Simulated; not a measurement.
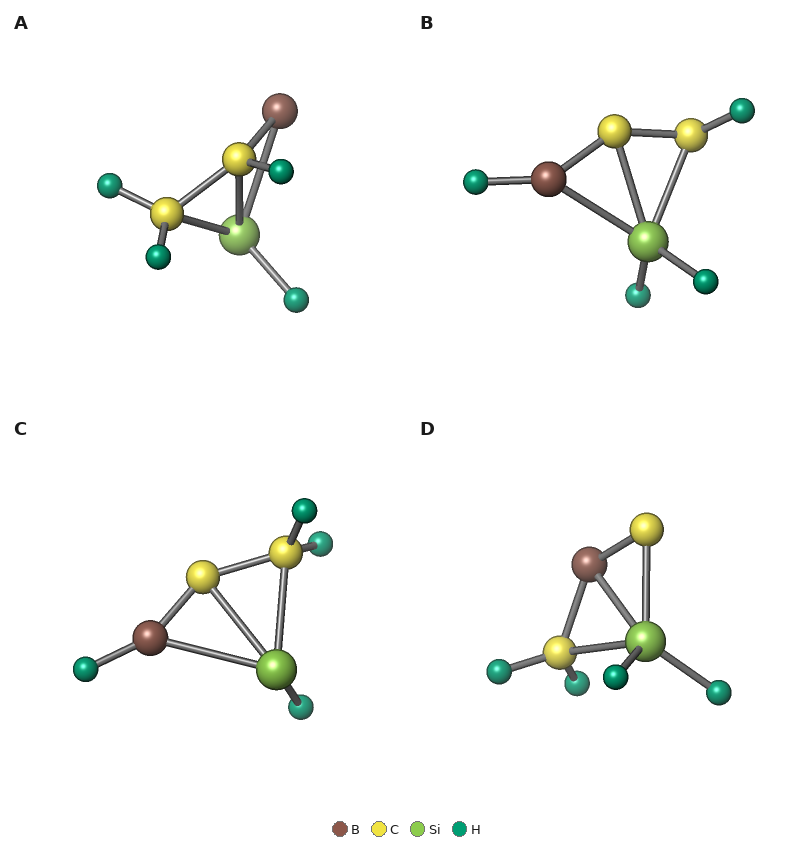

4 stationary structures of one formula. Charge −1, singlet. Geometries: PBE0-D4/def2-TZVPD. Electronic energies: r2SCAN-D4/def2-TZVPPD, without zero-point energy. No frequency run is at hand to confirm each as a minimum. Each is one conformer, not always the lowest.

Which structure is the most stable?

C is lowest (C1); D lies 70.0 kJ/mol above it (Cs), B lies 93.3 kJ/mol above it (C1), A lies 133.7 kJ/mol above it (C1).

Run times: 4 timed runs behind this (r2SCAN-D4/def2-TZVPPD; inputs of 8 atoms) took 2.7 to 3 s of wall time each, on 2 threads of Intel Xeon 6975P-C. The hosts were shared, and the program was a development build.
